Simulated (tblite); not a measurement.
**Run report: CH10N2OSi2 (charge +1), molecular dynamics**

CH10N2OSi2, charge +1, multiplicity 2, computed with GFN2-xTB, R-SCC, ALPB solvent aniline (tblite 0.8.0).

The geometry: force field.

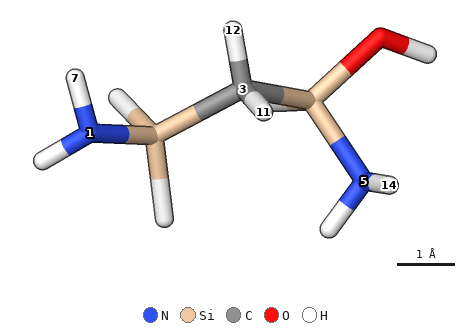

**Figure 1.** The input geometry (stick view, seen at a tilt; atoms are numbered from 1 in the order of the input). Bond lengths as drawn: C–H 1.06 to 1.08 Å, C–Si 1.79 to 1.83 Å, H–N 1.01 to 1.05 Å, H–O 0.98 Å, H–Si 1.46 to 1.52 Å, N–Si 1.68 to 1.70 Å and O–Si 1.66 Å.

Input (run.py)
```python
"""GFN2-xTB molecular dynamics with ASE"""
import json
import numpy as np
from ase.io import read
from tblite.ase import TBLite
from ase.units import kJ, mol as mol_
from ase.units import Debye
from ase import units
from ase.md.velocitydistribution import MaxwellBoltzmannDistribution, Stationary, ZeroRotation
from ase.md.nvtberendsen import NVTBerendsen

atoms = read("geom.sdf")
start = atoms.get_positions()

atoms.calc = TBLite(
    method="GFN2-xTB",
    charge=1,
    multiplicity=2,
    solvation=("alpb", "aniline"),
    verbosity=0,
)
MaxwellBoltzmannDistribution(atoms, temperature_K=200, rng=np.random.default_rng(450))
Stationary(atoms)
ZeroRotation(atoms)
dyn = NVTBerendsen(atoms, timestep=0.5 * units.fs, temperature_K=400, taut=500 * units.fs, trajectory="md.traj", logfile="-", loginterval=20)
dyn.run(200)
print(f"Potential energy: {atoms.get_potential_energy() / (kJ / mol_):.6f} kJ/mol")
print(f"Dipole: {np.linalg.norm(atoms.get_dipole_moment()) / Debye:.4f} D")
for a, q in zip(atoms, atoms.get_charges()):
    print(f"{a.symbol}{a.index + 1} {q:+.4f}")
print("Final positions (angstrom):")
for a in atoms:
    print(f"{a.symbol:<2} {a.x:12.6f} {a.y:12.6f} {a.z:12.6f}")
json.dump(dict(energy=atoms.get_potential_energy(), forces=atoms.get_forces().tolist(), dipole=atoms.get_dipole_moment().tolist(), charges=atoms.get_charges().tolist(),
               symbols=atoms.get_chemical_symbols(), start=start.tolist(), final=atoms.positions.tolist()), open("results.json", "w"))
```

File geom.sdf
```

     RDKit          3D

 16 15  0  0  0  0  0  0  0  0999 V2000
   -1.0627    0.1455    2.8008 N   0  0  0  0  0  0  0  0  0  0  0  0
   -0.0668   -0.2933    1.5240 Si  0  0  0  0  0  4  0  0  0  0  0  0
   -0.8343    0.0772   -0.0941 C   0  0  0  0  0  0  0  0  0  0  0  0
    0.3436   -0.2927   -1.3942 Si  0  0  2  0  0  4  0  0  0  0  0  0
    1.3685    0.9975   -1.8040 N   0  0  0  0  0  0  0  0  0  0  0  0
   -0.2820   -0.6194   -2.8979 O   0  0  0  0  0  0  0  0  0  0  0  0
   -1.8724   -0.4558    2.7684 H   0  0  0  0  0  0  0  0  0  0  0  0
   -0.5958   -0.0500    3.6715 H   0  0  0  0  0  0  0  0  0  0  0  0
    1.2405    0.4186    1.7382 H   0  0  0  0  0  0  0  0  0  0  0  0
    0.1666   -1.7242    1.6864 H   0  0  0  0  0  0  0  0  0  0  0  0
   -1.1419    1.1091   -0.1163 H   0  0  0  0  0  0  0  0  0  0  0  0
   -1.7238   -0.4885   -0.2084 H   0  0  0  0  0  0  0  0  0  0  0  0
    1.2694   -1.4680   -1.1087 H   0  0  0  0  0  0  0  0  0  0  0  0
    0.8213    1.8491   -2.0038 H   0  0  0  0  0  0  0  0  0  0  0  0
    1.9800    1.2293   -0.9870 H   0  0  0  0  0  0  0  0  0  0  0  0
    0.3165   -0.4439   -3.6582 H   0  0  0  0  0  0  0  0  0  0  0  0
  2  1  1  0
  3  2  1  0
  4  3  1  0
  5  4  1  0
  6  4  1  0
  7  1  1  0
  8  1  1  0
  9  2  1  0
 10  2  1  0
 11  3  1  0
 12  3  1  0
  4 13  1  1
 14  5  1  0
 15  5  1  0
 16  6  1  0
M  END
$$$$
```

Command:
```bash
python run.py
```

What the program printed
```
Time[ps]      Etot[eV]     Epot[eV]     Ekin[eV]    T[K]
0.0000        -550.4057    -550.8287       0.4231   204.6
0.0100        -550.4068    -551.7906       1.3838   669.1
0.0200        -550.4133    -551.5716       1.1584   560.1
0.0300        -550.4160    -551.2609       0.8449   408.5
0.0400        -550.4149    -551.5282       1.1133   538.3
0.0500        -550.4237    -551.7563       1.3325   644.3
0.0600        -550.4301    -551.4330       1.0030   485.0
0.0700        -550.4282    -551.2056       0.7774   375.9
0.0800        -550.4293    -551.5160       1.0867   525.4
0.0900        -550.4319    -551.3384       0.9065   438.3
0.1000        -550.4325    -551.1257       0.6932   335.2
Potential energy: -53175.545330 kJ/mol
Dipole: 0.9442 D
N1 -0.3948
Si2 +0.5022
C3 -0.2215
Si4 +0.5639
N5 -0.3380
O6 -0.4445
H7 +0.1875
H8 +0.2000
H9 -0.0396
H10 -0.0408
H11 +0.0906
H12 +0.0823
H13 +0.0232
H14 +0.2188
H15 +0.2340
H16 +0.3769
Final positions (angstrom):
N     -1.396180     0.195845     2.721859
Si     0.111722    -0.232451     1.772853
C     -0.814226    -0.253912    -0.008694
Si     0.561016    -0.352103    -1.766817
N      1.502526     1.019098    -1.623085
O     -0.701261    -0.419397    -2.816907
H     -1.637750    -0.652669     3.184913
H     -2.193596     0.411375     2.086618
H      1.000163     0.899368     1.832117
H      0.854415    -1.412567     2.231930
H     -1.365632     0.658491    -0.184165
H     -1.461826    -1.092863    -0.132862
H      1.052357    -1.740034    -1.976711
H      2.566004     0.862819    -1.657310
H      1.285210     1.621911    -0.868094
H     -1.483695     0.150846    -3.006221
```

Trajectory as extended XYZ (Å, eV, eV/Å), 6 of the 11 frames kept, from step=0 to step=200
```
16
Properties=species:S:1:pos:R:3:forces:R:3 step=0 time_fs=0.0 energy=-550.82874 temperature=204.6
N    -1.0627    0.1455    2.8008   -0.7387  -0.5046   1.0040
Si   -0.0668   -0.2933    1.5240    2.9001   0.0041   0.4829
C    -0.8343    0.0772   -0.0941   -1.8373   0.9781   0.9538
Si    0.3436   -0.2927   -1.3942    1.7844  -2.7799  -4.0950
N     1.3685    0.9975   -1.8040    0.5587   2.0456   2.0562
O    -0.2820   -0.6194   -2.8979    0.5906   0.1847   0.3771
H    -1.8724   -0.4558    2.7684   -0.7158   0.3534   0.3527
H    -0.5958   -0.0500    3.6715   -0.1809   0.5078   0.5072
H     1.2405    0.4186    1.7382   -0.5467  -0.2326  -0.1647
H     0.1666   -1.7242    1.6864    0.1020  -0.4662  -0.2229
H    -1.1419    1.1091   -0.1163   -0.1461   0.5187  -0.0764
H    -1.7238   -0.4885   -0.2084   -0.8579  -0.6177  -0.3578
H     1.2694   -1.4680   -1.1087   -0.5801   0.5507   0.0744
H     0.8213    1.8491   -2.0038    0.7526  -0.3381  -0.3452
H     1.9800    1.2293   -0.9870   -0.2728   0.0100  -1.2550
H     0.3165   -0.4439   -3.6582   -0.8122  -0.2139   0.7086
16
Properties=species:S:1:pos:R:3:forces:R:3 step=40 time_fs=20.0 energy=-551.57163 temperature=560.1
N    -1.1376    0.0589    2.8483    1.2518   0.4914  -0.0983
Si    0.0327   -0.2885    1.5704   -1.8103   0.6272   0.1963
C    -1.0203    0.1068   -0.0704    0.3757  -0.6611  -0.6810
Si    0.4203   -0.3685   -1.5249    0.5806   2.5085   1.5570
N     1.3932    1.0874   -1.6543    0.2162  -0.2890  -0.9088
O    -0.3568   -0.5857   -2.8578   -0.9148  -0.3437  -1.0185
H    -2.1345   -0.0183    2.8849   -0.3057  -0.4425  -0.4882
H    -0.9124    0.7530    3.5657    0.2432  -0.3349  -0.3659
H     1.2120    0.5562    1.7042   -0.1210  -0.0223   0.1076
H     0.3043   -1.6994    1.3101   -0.0168  -0.1526   0.3756
H    -1.4310    1.1146   -0.2103    0.3299  -0.3480   0.1938
H    -1.8442   -0.6132   -0.3121    0.7008   0.5714   0.4477
H     0.9260   -1.5418   -0.9135    0.4717  -0.6926   0.0709
H     1.4553    1.4540   -2.6196   -0.1812  -0.2087   0.7244
H     2.1959    1.5041   -1.1653   -0.8509  -0.7217   0.1047
H    -0.1195   -0.4873   -3.7747    0.0308   0.0187  -0.2173
16
Properties=species:S:1:pos:R:3:forces:R:3 step=80 time_fs=40.0 energy=-551.52820 temperature=538.3
N    -1.1214    0.0484    2.8448   -0.9983   0.8819   0.0733
Si    0.0177   -0.2630    1.6338    0.3665  -0.8105  -1.2676
C    -0.9668    0.0428   -0.0922    0.1485  -0.4260   0.1258
Si    0.4946   -0.3366   -1.6063   -2.0786  -1.1551  -0.5185
N     1.3924    1.0801   -1.6254    1.6315   0.5957   0.8995
O    -0.5019   -0.5899   -2.8569    0.4203  -0.1530   2.1490
H    -2.0234   -0.3050    2.5734   -0.4407  -0.3051   0.4642
H    -1.2637    1.0177    3.1218    0.1179  -0.2503   0.2349
H     1.0756    0.6906    1.8066    0.4250   0.2508  -0.0505
H     0.3368   -1.7061    1.7613   -0.0636   0.4473  -0.1745
H    -1.2935    1.0924   -0.2492    0.1717  -0.7320   0.1207
H    -1.8775   -0.6370   -0.1378    1.2441   0.8171  -0.2002
H     1.0419   -1.6586   -1.3060   -0.0674   0.1517   0.1437
H     2.1893    1.2562   -2.2437   -0.6708  -0.0632  -0.1245
H     1.7929    1.2174   -0.6857   -0.2732   0.3876  -0.4281
H    -0.5265   -0.4691   -3.7742    0.0671   0.3630  -1.4471
16
Properties=species:S:1:pos:R:3:forces:R:3 step=120 time_fs=60.0 energy=-551.43304 temperature=485.0
N    -1.3213    0.1128    2.7717    1.6946   0.5847  -0.6082
Si    0.0154   -0.2471    1.6261    0.2822   1.0143   1.4915
C    -0.5964   -0.0857   -0.1384   -2.0642   0.1796   0.5763
Si    0.4384   -0.3249   -1.6502    1.1147  -0.8946  -0.9848
N     1.5115    1.0250   -1.4834    0.4198   0.6349  -1.5391
O    -0.6532   -0.5949   -2.8435    1.0527  -0.2449   1.6282
H    -1.3447   -0.6359    3.4362   -0.5547  -0.2059   0.4386
H    -1.3868    1.0175    3.2680   -0.0746  -0.7502  -0.6204
H     1.1486    0.7611    1.7053   -0.6531  -0.3744   0.0992
H     0.4027   -1.5890    1.9657    0.0723  -0.4852  -0.0259
H    -1.0385    0.9179   -0.1444   -0.1732  -0.1191  -0.2410
H    -1.4337   -0.7921   -0.2590    0.0727   0.2905   0.1485
H     1.2331   -1.5947   -1.4443   -0.3778   0.6862  -0.2911
H     2.0817    1.3809   -2.2882   -0.6851  -0.6408   0.9398
H     1.2632    1.8379   -0.9305    0.0799  -0.2634   0.1245
H    -0.7333   -0.0936   -3.6247   -0.2062   0.5881  -1.1362
16
Properties=species:S:1:pos:R:3:forces:R:3 step=160 time_fs=80.0 energy=-551.51604 temperature=525.4
N    -1.2944    0.0838    2.7094   -1.6314   2.0901  -0.2995
Si    0.0364   -0.2233    1.7409    1.1118  -0.6803  -1.0774
C    -0.6552   -0.1547   -0.0858    1.3760   0.4365  -0.5918
Si    0.4799   -0.3452   -1.7419   -0.2733   1.4085   1.2631
N     1.5375    1.0033   -1.4704    0.9890  -0.1598  -1.8868
O    -0.6878   -0.5258   -2.8167   -0.0653   0.0609  -0.3008
H    -1.5865   -0.2471    3.5933   -0.1675  -0.6395   0.6508
H    -1.8098    0.9763    2.5061    0.5512  -1.0801   0.3485
H     0.8761    0.9654    1.8695    0.2411  -0.0450  -0.0921
H     0.3873   -1.6471    1.8075    0.1784   0.2649   0.2673
H    -1.2092    0.7428   -0.2542   -0.3645   0.6869   0.0766
H    -1.3395   -0.9374   -0.1683   -1.1712  -1.2650  -0.0110
H     1.3363   -1.4396   -1.9197    0.5170  -1.0237   0.0336
H     2.2290    1.2279   -2.2440   -1.1028  -0.4203   1.2278
H     1.2502    1.8744   -1.0787   -0.1972   0.3569   0.3508
H    -1.1669    0.0250   -3.4350    0.0089   0.0089   0.0409
16
Properties=species:S:1:pos:R:3:forces:R:3 step=200 time_fs=100.0 energy=-551.12569 temperature=335.2
N    -1.3962    0.1958    2.7219    0.8088  -0.4294  -2.2857
Si    0.1117   -0.2324    1.7729   -1.3571   0.4115  -0.3545
C    -0.8142   -0.2539   -0.0087    1.6636   0.1226   0.6579
Si    0.5610   -0.3521   -1.7668   -2.4326  -1.9865  -0.7247
N     1.5025    1.0191   -1.6231    2.7055  -0.2720  -0.2999
O    -0.7013   -0.4194   -2.8169    0.1251   0.7200   0.5734
H    -1.6378   -0.6527    3.1849   -0.4914  -0.3971   0.7867
H    -2.1936    0.4114    2.0866    0.6969   0.0893   0.8562
H     1.0002    0.8994    1.8321    0.1307   0.4324  -0.0347
H     0.8544   -1.4126    2.2319   -0.4049   0.0104  -0.1658
H    -1.3656    0.6585   -0.1842   -0.0236   0.1748  -0.0422
H    -1.4618   -1.0929   -0.1329   -0.3054  -0.4938  -0.0963
H     1.0524   -1.7400   -1.9767   -0.1582   0.7740   0.3022
H     2.5660    0.8628   -1.6573   -1.9579   0.4547   0.0101
H     1.2852    1.6219   -0.8681   -0.0614   0.9302   0.6070
H    -1.4837    0.1509   -3.0062    1.0619  -0.5410   0.2104
```

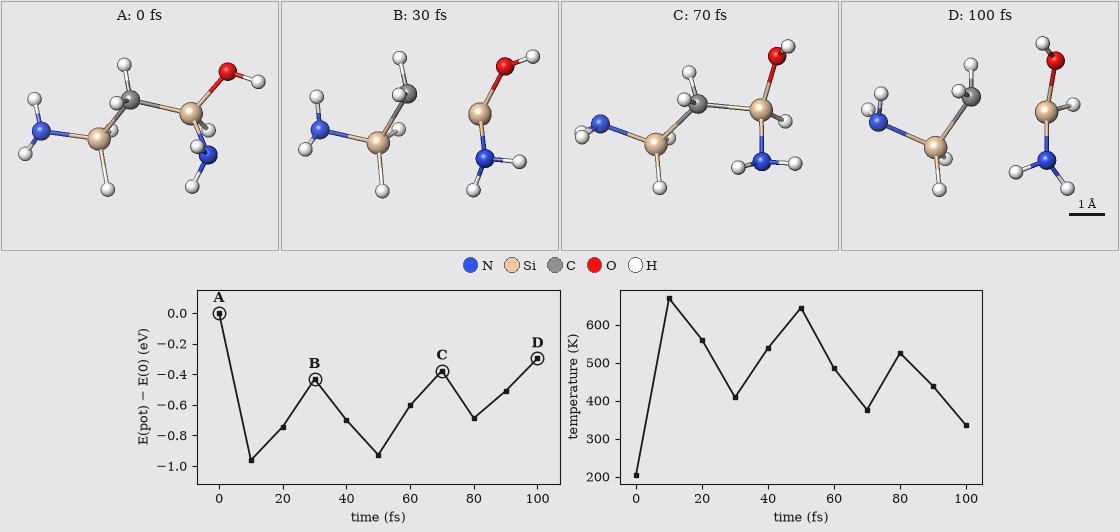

**Figure 2.** Frames of the molecular dynamics (ball-and-stick, seen at a tilt) above the curves, on which the letters mark them. The trajectory kept here has 11 frames over 100 fs. The temperature starts at 205 K, ranges from 205 to 669 K and averages 467 K over the second half. The potential energy ends 0.297 eV below its first value. After an unweighted best fit of the last frame on the first, the root-mean-square displacement is 1.05 Å, and H8 has moved furthest (2.17 Å).

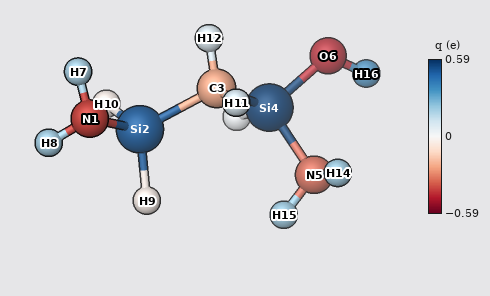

**Figure 3.** Mulliken charges, as the colour of each atom (ball-and-stick view, seen at a tilt; atoms are numbered from 1 in the order of the input). By element: N −0.39 to −0.34, Si +0.50 to +0.56, C −0.22, O −0.44 and H −0.04 to +0.38 e.

Key numbers

```csv
quantity,value
outcome,finished
mean temperature over the second half,467 K
trajectory,"11 frames kept, 100 fs"
potential energy (last step),−20.253495 hartree
largest force (last step),3.223 eV/Å
hardware,"1 thread of AMD EPYC (Zen 3), 189 GiB of memory available, shared host"
wall time,7.2 s
peak memory,0.088 GiB
```

Remarks

So short a trajectory is not equilibrated.
